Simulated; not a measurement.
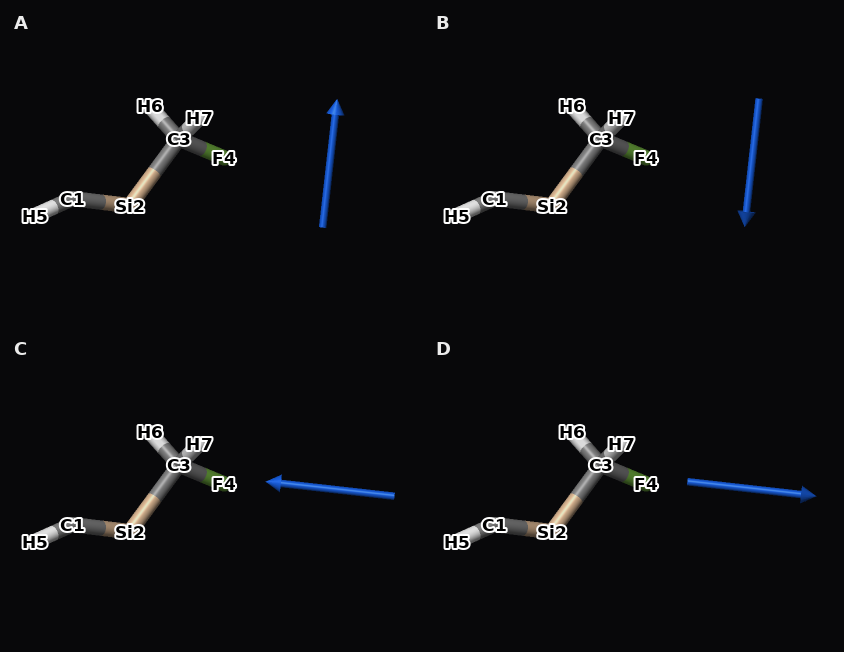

The same molecule four times, each with an arrow. Computed geometry: PBE0-D4/def2-TZVP optimisation. No frequency run is at hand to confirm it as a minimum. Properties computed with RKS PBE0-D4/def2-TZVP.

> Which arrow points along the dipole moment, from the negative to the positive end?

A. The dipole moment is 1.00 D; it points from the side of H5 to the side of H6, H7 (the outermost atoms at the two ends).

The PBE0-D4/def2-TZVP relaxation behind this (7 atoms in its input) took 51 s on 2 threads of Arm Neoverse V1. The host was shared with other jobs. The program was a development build.
